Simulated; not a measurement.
# WH4ClF: molecular dynamics (part 1 of 5)

WH4ClF, computed with RHF/def2-SVP.

It belongs to a series of runs on one base structure; here: dynamics from the start.

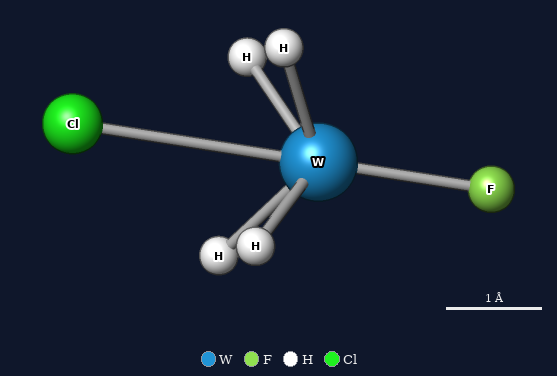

Figure 1. The starting structure (ball-and-stick view, seen at a tilt). Sticks mark near contacts. Bond lengths as drawn: Cl–W 2.66 Å, F–W 1.87 Å and H–W 1.66 Å.

### Input file
```yaml
crystal:
  periodic: [false, false, false]
  atoms:
    - { symbol: W, position_ang: [0.0, 0.0, 0.449434] }
    - { symbol: F, position_ang: [0.0, 0.0, 2.320597] }
    - { symbol: H, position_ang: [1.496386, 0.0, -0.274914] }
    - { symbol: H, position_ang: [0.0, 1.496386, -0.274914] }
    - { symbol: H, position_ang: [-1.496386, 0.0, -0.274914] }
    - { symbol: H, position_ang: [0.0, -1.496386, -0.274914] }
    - { symbol: Cl, position_ang: [0.0, 0.0, -2.210375] }
basis:
  gaussian: { orbitals: def2-SVP }
hamiltonian:
  xc: hf
md:
  timestep: 0.5
  n_steps: 166
  ensemble: nve
  temperature: 1000.0
  initial_velocities: maxwell_boltzmann
  seed: 511575
  masses: [{ species: H, mass: 2.014 }]
```

Command:
```bash
dft run input.yaml --threads 1 --pin off --max-ram 2048MiB --backend cpu --events-out ev --progress --plain --runs-dir out
```

### Log
```
Engine: dft, aarch64-unknown-linux-gnu
Functional definition: HF
  exchange = exact_x
  correlation = 0
886 factors; integrals over basis functions are off by at most 5.2e-4 eV
mean field evaluation 1: about -17064.0972 eV, gradient 4.5e1 eV
mean field evaluation 2: about -17064.2890 eV, gradient 4.5e1 eV
mean field evaluation 4: about -17069.5023 eV, gradient 2.5e0 eV
mean field evaluation 8: about -17069.5453 eV, gradient 3.0e-1 eV
mean field evaluation 16: about -17036.3858 eV, gradient 4.7e1 eV
mean field -17069.54572486 eV, -627.2942352349 hartree, gradient 1.1e-5 eV, S^2 0.000000; 0 other end points of the search recorded, 0 dependent functions left out
the calculation of the forces begins
reference -17069.54572486 eV, -627.2942352349 hartree; 22, 22 occupied and 62, 62 virtual orbitals, 886 factors
md step     0: t =     0.00 fs  T =  1000.0 K  F+E_penalty+E_count = -17069.54572486 eV  E_kin = 0.646300 eV  conserved = -17068.89942486 eV  (60 SCF iters)
these checks for a lower state are left out or cut short: starts, cluster_reference, orbital_swaps, neighbouring_geometries, increment
886 factors; integrals over basis functions are off by at most 5.1e-4 eV
mean field -17069.54132590 eV, -627.2940735760 hartree, gradient 1.1e-5 eV, S^2 0.000000; 0 other end points of the search recorded, 0 dependent functions left out
the calculation of the forces begins
reference -17069.54132590 eV, -627.2940735760 hartree; 22, 22 occupied and 62, 62 virtual orbitals, 886 factors
md step     1: t =     0.50 fs  T =   993.2 K  F+E_penalty+E_count = -17069.54132590 eV  E_kin = 0.641889 eV  conserved = -17068.89943665 eV  (48 SCF iters)
[... from here on the SCF iterations and repeated set-up lines of each step are left out, up to the last step ...]
md step     2: t =     1.00 fs  T =   973.2 K  F+E_penalty+E_count = -17069.52837837 eV  E_kin = 0.628979 eV  conserved = -17068.89939923 eV  (49 SCF iters)
md step     3: t =     1.50 fs  T =   941.2 K  F+E_penalty+E_count = -17069.50761901 eV  E_kin = 0.608310 eV  conserved = -17068.89930923 eV  (51 SCF iters)
md step     4: t =     2.00 fs  T =   899.6 K  F+E_penalty+E_count = -17069.48060361 eV  E_kin = 0.581433 eV  conserved = -17068.89917051 eV  (51 SCF iters)
md step     5: t =     2.50 fs  T =   852.0 K  F+E_penalty+E_count = -17069.44963412 eV  E_kin = 0.550638 eV  conserved = -17068.89899587 eV  (49 SCF iters)
md step     6: t =     3.00 fs  T =   802.6 K  F+E_penalty+E_count = -17069.41754911 eV  E_kin = 0.518742 eV  conserved = -17068.89880695 eV  (50 SCF iters)
md step     7: t =     3.50 fs  T =   756.2 K  F+E_penalty+E_count = -17069.38738163 eV  E_kin = 0.488750 eV  conserved = -17068.89863156 eV  (50 SCF iters)
md step     8: t =     4.00 fs  T =   717.0 K  F+E_penalty+E_count = -17069.36192740 eV  E_kin = 0.463429 eV  conserved = -17068.89849841 eV  (49 SCF iters)
md step     9: t =     4.50 fs  T =   688.3 K  F+E_penalty+E_count = -17069.34330351 eV  E_kin = 0.444873 eV  conserved = -17068.89843049 eV  (49 SCF iters)
md step    10: t =     5.00 fs  T =   671.8 K  F+E_penalty+E_count = -17069.33259772 eV  E_kin = 0.434159 eV  conserved = -17068.89843891 eV  (50 SCF iters)
md step    11: t =     5.50 fs  T =   667.1 K  F+E_penalty+E_count = -17069.32969837 eV  E_kin = 0.431178 eV  conserved = -17068.89851997 eV  (50 SCF iters)
md step    12: t =     6.00 fs  T =   672.6 K  F+E_penalty+E_count = -17069.33335085 eV  E_kin = 0.434695 eV  conserved = -17068.89865602 eV  (51 SCF iters)
md step    13: t =     6.50 fs  T =   684.8 K  F+E_penalty+E_count = -17069.34142626 eV  E_kin = 0.442606 eV  conserved = -17068.89882024 eV  (50 SCF iters)
md step    14: t =     7.00 fs  T =   699.9 K  F+E_penalty+E_count = -17069.35133160 eV  E_kin = 0.452348 eV  conserved = -17068.89898336 eV  (50 SCF iters)
md step    15: t =     7.50 fs  T =   713.8 K  F+E_penalty+E_count = -17069.36046106 eV  E_kin = 0.461341 eV  conserved = -17068.89912004 eV  (50 SCF iters)
md step    16: t =     8.00 fs  T =   723.2 K  F+E_penalty+E_count = -17069.36659259 eV  E_kin = 0.467380 eV  conserved = -17068.89921300 eV  (50 SCF iters)
md step    17: t =     8.50 fs  T =   725.5 K  F+E_penalty+E_count = -17069.36816442 eV  E_kin = 0.468910 eV  conserved = -17068.89925452 eV  (51 SCF iters)
md step    18: t =     9.00 fs  T =   719.7 K  F+E_penalty+E_count = -17069.36440765 eV  E_kin = 0.465162 eV  conserved = -17068.89924543 eV  (51 SCF iters)
md step    19: t =     9.50 fs  T =   705.8 K  F+E_penalty+E_count = -17069.35534640 eV  E_kin = 0.456154 eV  conserved = -17068.89919279 eV  (51 SCF iters)
md step    20: t =    10.00 fs  T =   684.8 K  F+E_penalty+E_count = -17069.34169941 eV  E_kin = 0.442592 eV  conserved = -17068.89910717 eV  (52 SCF iters)
md step    21: t =    10.50 fs  T =   658.7 K  F+E_penalty+E_count = -17069.32472348 eV  E_kin = 0.425723 eV  conserved = -17068.89900025 eV  (53 SCF iters)
md step    22: t =    11.00 fs  T =   630.0 K  F+E_penalty+E_count = -17069.30603546 eV  E_kin = 0.407152 eV  conserved = -17068.89888320 eV  (52 SCF iters)
md step    23: t =    11.50 fs  T =   601.4 K  F+E_penalty+E_count = -17069.28743918 eV  E_kin = 0.388674 eV  conserved = -17068.89876543 eV  (88 SCF iters)
md step    24: t =    12.00 fs  T =   575.8 K  F+E_penalty+E_count = -17069.27077407 eV  E_kin = 0.372120 eV  conserved = -17068.89865441 eV  (52 SCF iters)
md step    25: t =    12.50 fs  T =   555.8 K  F+E_penalty+E_count = -17069.25779234 eV  E_kin = 0.359236 eV  conserved = -17068.89855585 eV  (52 SCF iters)
md step    26: t =    13.00 fs  T =   544.0 K  F+E_penalty+E_count = -17069.25006485 eV  E_kin = 0.351591 eV  conserved = -17068.89847367 eV  (51 SCF iters)
md step    27: t =    13.50 fs  T =   542.3 K  F+E_penalty+E_count = -17069.24891378 eV  E_kin = 0.350503 eV  conserved = -17068.89841037 eV  (51 SCF iters)
md step    28: t =    14.00 fs  T =   552.4 K  F+E_penalty+E_count = -17069.25536720 eV  E_kin = 0.357000 eV  conserved = -17068.89836765 eV  (52 SCF iters)
md step    29: t =    14.50 fs  T =   575.2 K  F+E_penalty+E_count = -17069.27013015 eV  E_kin = 0.371784 eV  conserved = -17068.89834630 eV  (52 SCF iters)
md step    30: t =    15.00 fs  T =   611.5 K  F+E_penalty+E_count = -17069.29356911 eV  E_kin = 0.395223 eV  conserved = -17068.89834644 eV  (51 SCF iters)
md step    31: t =    15.50 fs  T =   661.2 K  F+E_penalty+E_count = -17069.32570686 eV  E_kin = 0.427339 eV  conserved = -17068.89836801 eV  (51 SCF iters)
md step    32: t =    16.00 fs  T =   723.8 K  F+E_penalty+E_count = -17069.36622504 eV  E_kin = 0.467815 eV  conserved = -17068.89841047 eV  (50 SCF iters)
md step    33: t =    16.50 fs  T =   798.4 K  F+E_penalty+E_count = -17069.41447480 eV  E_kin = 0.516002 eV  conserved = -17068.89847272 eV  (50 SCF iters)
md step    34: t =    17.00 fs  T =   883.4 K  F+E_penalty+E_count = -17069.46949667 eV  E_kin = 0.570943 eV  conserved = -17068.89855335 eV  (51 SCF iters)
md step    35: t =    17.50 fs  T =   976.9 K  F+E_penalty+E_count = -17069.53005001 eV  E_kin = 0.631400 eV  conserved = -17068.89864992 eV  (50 SCF iters)
md step    36: t =    18.00 fs  T =  1076.7 K  F+E_penalty+E_count = -17069.59465610 eV  E_kin = 0.695897 eV  conserved = -17068.89875888 eV  (49 SCF iters)
md step    37: t =    18.50 fs  T =  1180.2 K  F+E_penalty+E_count = -17069.66165740 eV  E_kin = 0.762782 eV  conserved = -17068.89887571 eV  (50 SCF iters)
md step    38: t =    19.00 fs  T =  1284.7 K  F+E_penalty+E_count = -17069.72929453 eV  E_kin = 0.830300 eV  conserved = -17068.89899460 eV  (49 SCF iters)
md step    39: t =    19.50 fs  T =  1387.4 K  F+E_penalty+E_count = -17069.79580279 eV  E_kin = 0.896694 eV  conserved = -17068.89910843 eV  (49 SCF iters)
md step    40: t =    20.00 fs  T =  1485.9 K  F+E_penalty+E_count = -17069.85952640 eV  E_kin = 0.960317 eV  conserved = -17068.89920904 eV  (49 SCF iters)
md step    41: t =    20.50 fs  T =  1577.8 K  F+E_penalty+E_count = -17069.91904573 eV  E_kin = 1.019757 eV  conserved = -17068.89928839 eV  (47 SCF iters)
md step    42: t =    21.00 fs  T =  1661.7 K  F+E_penalty+E_count = -17069.97330500 eV  E_kin = 1.073966 eV  conserved = -17068.89933865 eV  (50 SCF iters)
md step    43: t =    21.50 fs  T =  1736.6 K  F+E_penalty+E_count = -17070.02172765 eV  E_kin = 1.122373 eV  conserved = -17068.89935446 eV  (48 SCF iters)
md step    44: t =    22.00 fs  T =  1802.5 K  F+E_penalty+E_count = -17070.06429528 eV  E_kin = 1.164961 eV  conserved = -17068.89933402 eV  (49 SCF iters)
md step    45: t =    22.50 fs  T =  1860.3 K  F+E_penalty+E_count = -17070.10156891 eV  E_kin = 1.202289 eV  conserved = -17068.89927987 eV  (48 SCF iters)
md step    46: t =    23.00 fs  T =  1911.5 K  F+E_penalty+E_count = -17070.13463435 eV  E_kin = 1.235433 eV  conserved = -17068.89920089 eV  (49 SCF iters)
md step    47: t =    23.50 fs  T =  1958.6 K  F+E_penalty+E_count = -17070.16495822 eV  E_kin = 1.265847 eV  conserved = -17068.89911095 eV  (48 SCF iters)
md step    48: t =    24.00 fs  T =  2003.9 K  F+E_penalty+E_count = -17070.19416522 eV  E_kin = 1.295138 eV  conserved = -17068.89902765 eV  (47 SCF iters)
md step    49: t =    24.50 fs  T =  2049.8 K  F+E_penalty+E_count = -17070.22376230 eV  E_kin = 1.324794 eV  conserved = -17068.89896877 eV  (48 SCF iters)
md step    50: t =    25.00 fs  T =  2098.0 K  F+E_penalty+E_count = -17070.25485797 eV  E_kin = 1.355909 eV  conserved = -17068.89894901 eV  (49 SCF iters)
md step    51: t =    25.50 fs  T =  2149.1 K  F+E_penalty+E_count = -17070.28793147 eV  E_kin = 1.388955 eV  conserved = -17068.89897659 eV  (50 SCF iters)
md step    52: t =    26.00 fs  T =  2202.8 K  F+E_penalty+E_count = -17070.32270255 eV  E_kin = 1.423651 eV  conserved = -17068.89905132 eV  (49 SCF iters)
md step    53: t =    26.50 fs  T =  2257.4 K  F+E_penalty+E_count = -17070.35813126 eV  E_kin = 1.458967 eV  conserved = -17068.89916455 eV  (48 SCF iters)
md step    54: t =    27.00 fs  T =  2310.5 K  F+E_penalty+E_count = -17070.39254694 eV  E_kin = 1.493246 eV  conserved = -17068.89930121 eV  (48 SCF iters)
md step    55: t =    27.50 fs  T =  2358.7 K  F+E_penalty+E_count = -17070.42387643 eV  E_kin = 1.524433 eV  conserved = -17068.89944364 eV  (49 SCF iters)
md step    56: t =    28.00 fs  T =  2398.8 K  F+E_penalty+E_count = -17070.44991989 eV  E_kin = 1.550346 eV  conserved = -17068.89957427 eV  (49 SCF iters)
md step    57: t =    28.50 fs  T =  2427.6 K  F+E_penalty+E_count = -17070.46862346 eV  E_kin = 1.568944 eV  conserved = -17068.89967955 eV  (50 SCF iters)
md step    58: t =    29.00 fs  T =  2442.4 K  F+E_penalty+E_count = -17070.47830057 eV  E_kin = 1.578551 eV  conserved = -17068.89975000 eV  (50 SCF iters)
md step    59: t =    29.50 fs  T =  2441.6 K  F+E_penalty+E_count = -17070.47778194 eV  E_kin = 1.578000 eV  conserved = -17068.89978210 eV  (49 SCF iters)
md step    60: t =    30.00 fs  T =  2424.1 K  F+E_penalty+E_count = -17070.46648257 eV  E_kin = 1.566706 eV  conserved = -17068.89977661 eV  (50 SCF iters)
md step    61: t =    30.50 fs  T =  2390.0 K  F+E_penalty+E_count = -17070.44439906 eV  E_kin = 1.544661 eV  conserved = -17068.89973786 eV  (51 SCF iters)
md step    62: t =    31.00 fs  T =  2340.1 K  F+E_penalty+E_count = -17070.41205237 eV  E_kin = 1.512380 eV  conserved = -17068.89967194 eV  (54 SCF iters)
md step    63: t =    31.50 fs  T =  2275.7 K  F+E_penalty+E_count = -17070.37039826 eV  E_kin = 1.470812 eV  conserved = -17068.89958592 eV  (52 SCF iters)
md step    64: t =    32.00 fs  T =  2199.0 K  F+E_penalty+E_count = -17070.32072174 eV  E_kin = 1.421235 eV  conserved = -17068.89948652 eV  (53 SCF iters)
md step    65: t =    32.50 fs  T =  2112.3 K  F+E_penalty+E_count = -17070.26453125 eV  E_kin = 1.365151 eV  conserved = -17068.89938002 eV  (53 SCF iters)
md step    66: t =    33.00 fs  T =  2017.9 K  F+E_penalty+E_count = -17070.20345978 eV  E_kin = 1.304189 eV  conserved = -17068.89927119 eV  (53 SCF iters)
md step    67: t =    33.50 fs  T =  1918.6 K  F+E_penalty+E_count = -17070.13918185 eV  E_kin = 1.240016 eV  conserved = -17068.89916542 eV  (54 SCF iters)
md step    68: t =    34.00 fs  T =  1816.9 K  F+E_penalty+E_count = -17070.07334024 eV  E_kin = 1.174275 eV  conserved = -17068.89906548 eV  (57 SCF iters)
md step    69: t =    34.50 fs  T =  1715.2 K  F+E_penalty+E_count = -17070.00749311 eV  E_kin = 1.108519 eV  conserved = -17068.89897379 eV  (57 SCF iters)
md step    70: t =    35.00 fs  T =  1615.6 K  F+E_penalty+E_count = -17069.94307224 eV  E_kin = 1.044180 eV  conserved = -17068.89889205 eV  (57 SCF iters)
md step    71: t =    35.50 fs  T =  1520.2 K  F+E_penalty+E_count = -17069.88135408 eV  E_kin = 0.982533 eV  conserved = -17068.89882135 eV  (59 SCF iters)
md step    72: t =    36.00 fs  T =  1430.7 K  F+E_penalty+E_count = -17069.82344122 eV  E_kin = 0.924679 eV  conserved = -17068.89876218 eV  (59 SCF iters)
md step    73: t =    36.50 fs  T =  1348.5 K  F+E_penalty+E_count = -17069.77025331 eV  E_kin = 0.871539 eV  conserved = -17068.89871454 eV  (60 SCF iters)
md step    74: t =    37.00 fs  T =  1274.7 K  F+E_penalty+E_count = -17069.72252624 eV  E_kin = 0.823848 eV  conserved = -17068.89867801 eV  (59 SCF iters)
md step    75: t =    37.50 fs  T =  1210.2 K  F+E_penalty+E_count = -17069.68081883 eV  E_kin = 0.782167 eV  conserved = -17068.89865168 eV  (63 SCF iters)
md step    76: t =    38.00 fs  T =  1155.6 K  F+E_penalty+E_count = -17069.64552731 eV  E_kin = 0.746893 eV  conserved = -17068.89863422 eV  (74 SCF iters)
md step    77: t =    38.50 fs  T =  1111.4 K  F+E_penalty+E_count = -17069.61690752 eV  E_kin = 0.718284 eV  conserved = -17068.89862374 eV  (80 SCF iters)
md step    78: t =    39.00 fs  T =  1077.7 K  F+E_penalty+E_count = -17069.59510561 eV  E_kin = 0.696488 eV  conserved = -17068.89861784 eV  (59 SCF iters)
md step    79: t =    39.50 fs  T =  1054.6 K  F+E_penalty+E_count = -17069.58019738 eV  E_kin = 0.681584 eV  conserved = -17068.89861349 eV  (59 SCF iters)
md step    80: t =    40.00 fs  T =  1042.3 K  F+E_penalty+E_count = -17069.57223678 eV  E_kin = 0.673630 eV  conserved = -17068.89860709 eV  (59 SCF iters)
md step    81: t =    40.50 fs  T =  1040.9 K  F+E_penalty+E_count = -17069.57131264 eV  E_kin = 0.672718 eV  conserved = -17068.89859502 eV  (58 SCF iters)
md step    82: t =    41.00 fs  T =  1050.7 K  F+E_penalty+E_count = -17069.57760978 eV  E_kin = 0.679036 eV  conserved = -17068.89857340 eV  (59 SCF iters)
md step    83: t =    41.50 fs  T =  1072.2 K  F+E_penalty+E_count = -17069.59147087 eV  E_kin = 0.692931 eV  conserved = -17068.89853941 eV  (59 SCF iters)
md step    84: t =    42.00 fs  T =  1106.2 K  F+E_penalty+E_count = -17069.61344603 eV  E_kin = 0.714954 eV  conserved = -17068.89849162 eV  (61 SCF iters)
md step    85: t =    42.50 fs  T =  1154.1 K  F+E_penalty+E_count = -17069.64431667 eV  E_kin = 0.745884 eV  conserved = -17068.89843309 eV  (60 SCF iters)
md step    86: t =    43.00 fs  T =  1217.2 K  F+E_penalty+E_count = -17069.68506293 eV  E_kin = 0.786690 eV  conserved = -17068.89837324 eV  (60 SCF iters)
md step    87: t =    43.50 fs  T =  1297.2 K  F+E_penalty+E_count = -17069.73674008 eV  E_kin = 0.838408 eV  conserved = -17068.89833190 eV  (59 SCF iters)
md step    88: t =    44.00 fs  T =  1395.4 K  F+E_penalty+E_count = -17069.80021229 eV  E_kin = 0.901869 eV  conserved = -17068.89834293 eV  (75 SCF iters)
md step    89: t =    44.50 fs  T =  1512.0 K  F+E_penalty+E_count = -17069.87569253 eV  E_kin = 0.977236 eV  conserved = -17068.89845681 eV  (59 SCF iters)
md step    90: t =    45.00 fs  T =  1645.2 K  F+E_penalty+E_count = -17069.96206142 eV  E_kin = 1.063325 eV  conserved = -17068.89873663 eV  (72 SCF iters)
md step    91: t =    45.50 fs  T =  1789.9 K  F+E_penalty+E_count = -17070.05603544 eV  E_kin = 1.156798 eV  conserved = -17068.89923744 eV  (70 SCF iters)
md step    92: t =    46.00 fs  T =  1936.5 K  F+E_penalty+E_count = -17070.15149076 eV  E_kin = 1.251534 eV  conserved = -17068.89995627 eV  (69 SCF iters)
md step    93: t =    46.50 fs  T =  2071.7 K  F+E_penalty+E_count = -17070.23966356 eV  E_kin = 1.338917 eV  conserved = -17068.90074656 eV  (71 SCF iters)
md step    94: t =    47.00 fs  T =  2181.9 K  F+E_penalty+E_count = -17070.31140232 eV  E_kin = 1.410169 eV  conserved = -17068.90123352 eV  (71 SCF iters)
md step    95: t =    47.50 fs  T =  2261.5 K  F+E_penalty+E_count = -17070.36246526 eV  E_kin = 1.461586 eV  conserved = -17068.90087895 eV  (72 SCF iters)
md step    96: t =    48.00 fs  T =  2322.7 K  F+E_penalty+E_count = -17070.40058535 eV  E_kin = 1.501175 eV  conserved = -17068.89941062 eV  (73 SCF iters)
md step    97: t =    48.50 fs  T =  2399.3 K  F+E_penalty+E_count = -17070.44814024 eV  E_kin = 1.550644 eV  conserved = -17068.89749614 eV  (75 SCF iters)
md step    98: t =    49.00 fs  T =  2530.2 K  F+E_penalty+E_count = -17070.53196395 eV  E_kin = 1.635272 eV  conserved = -17068.89669227 eV  (71 SCF iters)
md step    99: t =    49.50 fs  T =  2729.9 K  F+E_penalty+E_count = -17070.66233170 eV  E_kin = 1.764366 eV  conserved = -17068.89796569 eV  (75 SCF iters)
md step   100: t =    50.00 fs  T =  2971.0 K  F+E_penalty+E_count = -17070.82061512 eV  E_kin = 1.920126 eV  conserved = -17068.90048957 eV  (69 SCF iters)
md step   101: t =    50.50 fs  T =  3199.5 K  F+E_penalty+E_count = -17070.97043743 eV  E_kin = 2.067824 eV  conserved = -17068.90261313 eV  (72 SCF iters)
md step   102: t =    51.00 fs  T =  3368.0 K  F+E_penalty+E_count = -17071.08018140 eV  E_kin = 2.176724 eV  conserved = -17068.90345740 eV  (82 SCF iters)
md step   103: t =    51.50 fs  T =  3454.8 K  F+E_penalty+E_count = -17071.13598048 eV  E_kin = 2.232814 eV  conserved = -17068.90316609 eV  (74 SCF iters)
md step   104: t =    52.00 fs  T =  3463.4 K  F+E_penalty+E_count = -17071.14065062 eV  E_kin = 2.238375 eV  conserved = -17068.90227554 eV  (71 SCF iters)
md step   105: t =    52.50 fs  T =  3412.1 K  F+E_penalty+E_count = -17071.10644905 eV  E_kin = 2.205220 eV  conserved = -17068.90122874 eV  (74 SCF iters)
md step   106: t =    53.00 fs  T =  3324.1 K  F+E_penalty+E_count = -17071.04859727 eV  E_kin = 2.148338 eV  conserved = -17068.90025884 eV  (75 SCF iters)
md step   107: t =    53.50 fs  T =  3221.7 K  F+E_penalty+E_count = -17070.98163585 eV  E_kin = 2.082190 eV  conserved = -17068.89944607 eV  (73 SCF iters)
md step   108: t =    54.00 fs  T =  3124.3 K  F+E_penalty+E_count = -17070.91803186 eV  E_kin = 2.019238 eV  conserved = -17068.89879369 eV  (80 SCF iters)
md step   109: t =    54.50 fs  T =  3047.7 K  F+E_penalty+E_count = -17070.86797740 eV  E_kin = 1.969697 eV  conserved = -17068.89827999 eV  (76 SCF iters)
md step   110: t =    55.00 fs  T =  3004.4 K  F+E_penalty+E_count = -17070.83961372 eV  E_kin = 1.941728 eV  conserved = -17068.89788529 eV  (77 SCF iters)
```

Time and hardware: the run behind this (7 atoms in its input) took 5.1 min (wall time) on one thread of Arm Neoverse V1, with a peak memory of 0.16 GiB. The host was shared with other jobs. The program was a development build.
